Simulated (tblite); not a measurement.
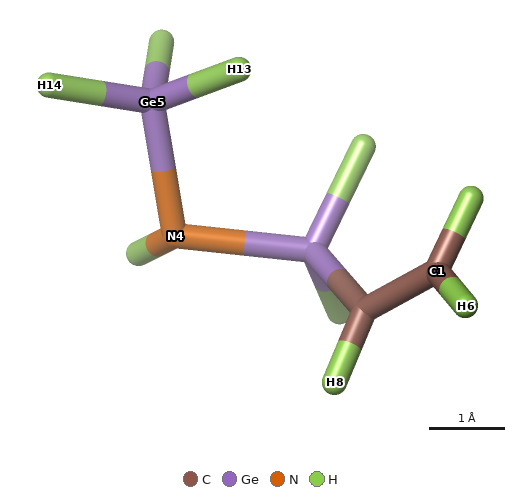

**Figure 1.** The starting structure (stick view, seen at a tilt; atoms are numbered from 1 in the order of the input). Sticks mark near contacts.

**Geometry relaxation of C2H9Ge2N (part 1 of 2)**

The run: geometry relaxation of C2H9Ge2N. Method and program: GFN2-xTB geometry optimisation, gas phase (tblite 0.8.0).

The program's output:
```
step      E/eV     max force
  0    -423.96259    1.616
  1    -424.04504    0.664
  2    -424.08936    0.558
  3    -424.11583    0.812
  4    -424.13737    0.495
  5    -424.15293    0.277
  6    -424.16017    0.311
  7    -424.17286    0.384
  8    -424.19042    0.600
  9    -424.21189    0.622
 10    -424.22992    0.408
 11    -424.24278    0.278
 12    -424.25240    0.259
 13    -424.26147    0.323
 14    -424.26967    0.260
 15    -424.27607    0.239
 16    -424.28100    0.318
 17    -424.28643    0.255
 18    -424.29383    0.252
 19    -424.30012    0.180
 20    -424.30307    0.122
 21    -424.30431    0.123
 22    -424.30573    0.111
 23    -424.30767    0.162
 24    -424.31029    0.195
 25    -424.31253    0.190
 26    -424.31422    0.074
 27    -424.31499    0.077
 28    -424.31568    0.070
 29    -424.31648    0.072
 30    -424.31718    0.069
 31    -424.31763    0.046
 32    -424.31791    0.040
 33    -424.31813    0.032
 34    -424.31830    0.033
 35    -424.31845    0.036
 36    -424.31858    0.036
 37    -424.31874    0.037
 38    -424.31891    0.039
 39    -424.31905    0.032
 40    -424.31914    0.027
 41    -424.31923    0.026
 42    -424.31934    0.035
 43    -424.31952    0.040
 44    -424.31967    0.031
 45    -424.31981    0.028
 46    -424.31995    0.032
 47    -424.32013    0.050
 48    -424.32037    0.063
 49    -424.32064    0.052
 50    -424.32083    0.036
 51    -424.32095    0.031
 52    -424.32107    0.033
 53    -424.32124    0.050
 54    -424.32144    0.046
 55    -424.32160    0.036
 56    -424.32171    0.037
 57    -424.32181    0.046
 58    -424.32196    0.058
 59    -424.32224    0.052
 60    -424.32238    0.030
 61    -424.32249    0.032
 62    -424.32263    0.031
 63    -424.32288    0.062
 64    -424.32326    0.078
 65    -424.32368    0.059
 66    -424.32401    0.049
 67    -424.32428    0.044
 68    -424.32458    0.062
 69    -424.32495    0.069
 70    -424.32528    0.046
 71    -424.32551    0.045
 72    -424.32565    0.037
 73    -424.32581    0.049
 74    -424.32600    0.043
 75    -424.32614    0.037
 76    -424.32622    0.025
 77    -424.32632    0.026
 78    -424.32647    0.038
 79    -424.32670    0.070
 80    -424.32697    0.082
 81    -424.32724    0.064
 82    -424.32747    0.035
 83    -424.32772    0.036
 84    -424.32806    0.068
 85    -424.32857    0.100
 86    -424.32923    0.119
 87    -424.33005    0.115
 88    -424.33088    0.082
 89    -424.32999    0.128
 90    -424.33252    0.088
 91    -424.33359    0.069
 92    -424.33619    0.155
 93    -424.33850    0.107
 94    -424.34163    0.096
 95    -424.34253    0.243
 96    -424.34404    0.155
 97    -424.34492    0.041
 98    -424.34552    0.052
 99    -424.34618    0.073
100    -424.34701    0.071
101    -424.34830    0.085
102    -424.34965    0.074
103    -424.35080    0.077
104    -424.35158    0.089
105    -424.35135    0.128
106    -424.35265    0.068
107    -424.35313    0.059
108    -424.35496    0.054
109    -424.35634    0.060
110    -424.35784    0.073
111    -424.35867    0.053
112    -424.35929    0.046
113    -424.35940    0.033
114    -424.35948    0.022
115    -424.35953    0.017
116    -424.35958    0.021
117    -424.35966    0.023
118    -424.35977    0.029
119    -424.35990    0.033
120    -424.36004    0.033
121    -424.36020    0.033
122    -424.36038    0.034
123    -424.36058    0.037
124    -424.36077    0.033
125    -424.36093    0.038
126    -424.36110    0.044
127    -424.36125    0.035
128    -424.36144    0.032
129    -424.36154    0.034
130    -424.36168    0.031
131    -424.36175    0.020
132    -424.36179    0.015
133    -424.36182    0.018
134    -424.36186    0.025
135    -424.36192    0.026
136    -424.36196    0.022
137    -424.36199    0.017
138    -424.36201    0.014
139    -424.36203    0.011
140    -424.36204    0.011
141    -424.36206    0.012
142    -424.36207    0.013
143    -424.36210    0.019
144    -424.36214    0.026
145    -424.36220    0.030
146    -424.36230    0.034
147    -424.36240    0.037
148    -424.36248    0.030
149    -424.36256    0.024
150    -424.36263    0.023
151    -424.36270    0.018
152    -424.36275    0.016
153    -424.36278    0.013
154    -424.36281    0.014
155    -424.36285    0.017
156    -424.36289    0.015
157    -424.36291    0.011
158    -424.36293    0.009
```

Trajectory as extended XYZ (Å, eV, eV/Å), 15 of the 159 frames kept, from step=0 to step=158:
```
14
Properties=species:S:1:pos:R:3:forces:R:3 step=0 energy=-423.96259
C     1.6795    0.7383    1.9168   -0.4900   0.3960  -0.1230
C     1.6939    0.1073    0.7425    0.9220  -0.3870   1.2700
Ge    0.5747    0.5475   -0.7232   -0.4690   0.7350  -1.0180
N    -0.3973   -0.9586   -1.2740   -0.4210   0.4510  -0.1170
Ge   -2.1244   -0.7513   -0.5721    0.0710  -0.0090   0.2240
H     2.3204    0.4731    2.7529   -0.0980   0.0230  -0.2380
H     0.9861    1.5833    2.1077    0.5160  -0.6720  -0.2050
H     2.4118   -0.7196    0.6304   -0.3730   0.3290  -0.0360
H     1.3951    1.1303   -1.9221   -0.3200  -0.3430   0.3610
H    -0.3991    1.6771   -0.2645    0.3640  -0.2730  -0.1970
H    -0.4412   -1.0357   -2.2960    0.0930  -0.0610   0.5400
H    -2.8653    0.2367   -1.4829   -0.0170  -0.2800   0.2680
H    -1.9544   -0.0816    0.8268   -0.1620  -0.4590  -0.6210
H    -2.8806   -2.1072   -0.4647    0.3830   0.5510  -0.1070
14
Properties=species:S:1:pos:R:3:forces:R:3 step=11 energy=-424.24278
C     1.6835    0.7300    1.9363    0.0330  -0.0610  -0.0620
C     1.7308    0.0920    0.7803   -0.0690   0.0850  -0.2560
Ge    0.6237    0.6485   -0.7324   -0.1060  -0.0800  -0.1470
N    -0.4734   -0.7270   -1.2405   -0.1700  -0.0920   0.0370
Ge   -2.1632   -0.7021   -0.6006   -0.1730  -0.1130   0.0940
H     2.3123    0.4670    2.7684    0.0080  -0.0530   0.1700
H     1.0019    1.5529    2.0781    0.0300   0.0830   0.0570
H     2.3965   -0.7494    0.6303    0.0110   0.0530   0.0660
H     1.3663    1.0017   -1.9906    0.1690   0.0700   0.0040
H    -0.2886    1.7817   -0.3294    0.1510   0.0700   0.0260
H    -0.3527   -1.1374   -2.1530    0.1030   0.0410   0.0260
H    -3.0824    0.1958   -1.4051    0.0620  -0.0710   0.1360
H    -2.0260   -0.2218    0.8078   -0.0830   0.0780  -0.0330
H    -2.7294   -2.0922   -0.5717    0.0340  -0.0100  -0.1190
14
Properties=species:S:1:pos:R:3:forces:R:3 step=23 energy=-424.30767
C     1.6848    0.7257    1.9259    0.0070  -0.0040  -0.0020
C     1.7401    0.1268    0.7452    0.0190   0.0100   0.0880
Ge    0.6562    0.6997   -0.7796    0.0330  -0.0240   0.0570
N    -0.5601   -0.5822   -1.2360   -0.0190  -0.0100  -0.0660
Ge   -2.2363   -0.7388   -0.5829    0.0300   0.0530   0.0450
H     2.2674    0.3937    2.7781   -0.0810   0.0560  -0.1000
H     1.0492    1.5896    2.0871    0.0950  -0.1310  -0.0140
H     2.3881   -0.7354    0.6189   -0.0630   0.0560  -0.0010
H     1.4681    0.9403   -2.0248    0.0470   0.0040  -0.0250
H    -0.1004    1.9345   -0.3833   -0.0330   0.0350  -0.0380
H    -0.3002   -1.1999   -1.9897   -0.0340   0.0530   0.0450
H    -3.2384    0.1371   -1.2906    0.0400  -0.0150  -0.0590
H    -2.1710   -0.2812    0.8374   -0.0340  -0.0790   0.0370
H    -2.6478   -2.1703   -0.7278   -0.0050  -0.0070   0.0340
14
Properties=species:S:1:pos:R:3:forces:R:3 step=34 energy=-424.31830
C     1.6870    0.7206    1.9248    0.0000  -0.0120   0.0020
C     1.7373    0.1322    0.7409   -0.0290  -0.0010  -0.0030
Ge    0.6738    0.7259   -0.7907    0.0170   0.0220   0.0060
N    -0.5955   -0.4982   -1.2551    0.0080  -0.0100  -0.0300
Ge   -2.2491   -0.7397   -0.5662   -0.0020  -0.0140   0.0240
H     2.2558    0.3742    2.7756    0.0030   0.0040  -0.0070
H     1.0670    1.5895    2.0906    0.0110  -0.0150  -0.0020
H     2.3678   -0.7395    0.6048   -0.0160   0.0140   0.0130
H     1.5187    0.9095   -2.0287   -0.0080  -0.0140   0.0060
H    -0.0534    1.9933   -0.4452   -0.0070   0.0200  -0.0040
H    -0.3002   -1.1937   -1.9212    0.0020  -0.0080  -0.0030
H    -3.2550    0.1126   -1.2900    0.0080   0.0100   0.0120
H    -2.2451   -0.3641    0.8819    0.0080   0.0070  -0.0120
H    -2.6098   -2.1829   -0.7437    0.0040  -0.0040  -0.0030
14
Properties=species:S:1:pos:R:3:forces:R:3 step=45 energy=-424.31981
C     1.6818    0.7198    1.9273   -0.0060  -0.0150   0.0060
C     1.7155    0.1325    0.7426   -0.0150   0.0040  -0.0050
Ge    0.6661    0.7352   -0.7943    0.0080   0.0050  -0.0130
N    -0.6029   -0.4816   -1.2805    0.0120  -0.0130  -0.0120
Ge   -2.2405   -0.7443   -0.5597   -0.0070  -0.0070  -0.0200
H     2.2596    0.3680    2.7690    0.0040  -0.0120   0.0180
H     1.0684    1.5902    2.1064    0.0090   0.0050  -0.0220
H     2.3381   -0.7442    0.6014   -0.0070   0.0160   0.0120
H     1.5258    0.8925   -2.0240    0.0130   0.0110  -0.0040
H    -0.0504    2.0155   -0.4699   -0.0060  -0.0140  -0.0060
H    -0.2876   -1.2003   -1.9131   -0.0090   0.0140   0.0220
H    -3.2467    0.1168   -1.2693   -0.0170   0.0020   0.0090
H    -2.2317   -0.3724    0.8891    0.0200  -0.0080   0.0070
H    -2.5962   -2.1879   -0.7472    0.0010   0.0120   0.0070
14
Properties=species:S:1:pos:R:3:forces:R:3 step=56 energy=-424.32171
C     1.6670    0.7179    1.9299   -0.0080  -0.0050   0.0110
C     1.6830    0.1340    0.7431    0.0120   0.0150   0.0050
Ge    0.6637    0.7480   -0.8111   -0.0040  -0.0100  -0.0020
N    -0.6100   -0.4577   -1.3226   -0.0070   0.0300   0.0140
Ge   -2.2261   -0.7421   -0.5555    0.0120   0.0040   0.0050
H     2.2375    0.3443    2.7679   -0.0010  -0.0050   0.0080
H     1.0817    1.6051    2.1184   -0.0100   0.0000  -0.0360
H     2.2890   -0.7551    0.6048   -0.0190  -0.0010  -0.0050
H     1.5579    0.8906   -2.0188   -0.0090   0.0070  -0.0030
H    -0.0598    2.0316   -0.5184    0.0120  -0.0140   0.0040
H    -0.2707   -1.2161   -1.8915    0.0170  -0.0220  -0.0220
H    -3.2593    0.1227   -1.2186    0.0110   0.0090   0.0070
H    -2.1744   -0.4000    0.9002   -0.0060   0.0010   0.0200
H    -2.5802   -2.1835   -0.7500    0.0000  -0.0100  -0.0060
14
Properties=species:S:1:pos:R:3:forces:R:3 step=68 energy=-424.32458
C     1.6290    0.7160    1.9173   -0.0110   0.0050  -0.0070
C     1.6518    0.1202    0.7364    0.0200   0.0150  -0.0140
Ge    0.6712    0.7538   -0.8351   -0.0120  -0.0060   0.0050
N    -0.6006   -0.4470   -1.3658   -0.0030  -0.0130   0.0040
Ge   -2.1855   -0.7398   -0.5321    0.0250   0.0310   0.0470
H     2.1592    0.3356    2.7791   -0.0020  -0.0120  -0.0320
H     1.0747    1.6295    2.0712   -0.0110  -0.0020  -0.0040
H     2.2208   -0.7947    0.6115    0.0000  -0.0020   0.0320
H     1.5715    0.9203   -2.0362   -0.0110  -0.0100   0.0160
H    -0.0675    2.0246   -0.5336    0.0130   0.0190   0.0000
H    -0.2459   -1.2330   -1.8891   -0.0100   0.0160   0.0130
H    -3.2236    0.1630   -1.1281   -0.0020   0.0090  -0.0150
H    -2.0966   -0.4384    0.9366    0.0190  -0.0280  -0.0340
H    -2.5593   -2.1706   -0.7544   -0.0150  -0.0230  -0.0100
14
Properties=species:S:1:pos:R:3:forces:R:3 step=79 energy=-424.32670
C     1.5930    0.7196    1.9017   -0.0030  -0.0010   0.0090
C     1.6288    0.1150    0.7262    0.0050   0.0000  -0.0090
Ge    0.6750    0.7631   -0.8530    0.0230   0.0010  -0.0030
N    -0.5994   -0.4343   -1.3839    0.0030  -0.0600  -0.0350
Ge   -2.1602   -0.7420   -0.5099    0.0110   0.0150   0.0130
H     2.0935    0.3245    2.7734    0.0030   0.0190   0.0190
H     1.0605    1.6492    2.0355    0.0040  -0.0090   0.0140
H     2.1717   -0.8189    0.6280   -0.0010   0.0130  -0.0070
H     1.5793    0.9217   -2.0501    0.0030  -0.0100  -0.0030
H    -0.0414    2.0470   -0.5507   -0.0050  -0.0050  -0.0100
H    -0.2305   -1.2373   -1.8731   -0.0190   0.0520   0.0170
H    -3.1947    0.1954   -1.0564    0.0030   0.0010   0.0230
H    -2.0220   -0.5023    0.9662   -0.0130  -0.0160  -0.0220
H    -2.5544   -2.1612   -0.7760   -0.0120   0.0000  -0.0050
```

Run time: the GFN2-xTB geometry optimisation behind this (14 atoms in its input) took 0.94 s of wall time on one thread of Arm Neoverse V1, with a peak memory of 0.18 GiB. The host was shared, so the time is rough.
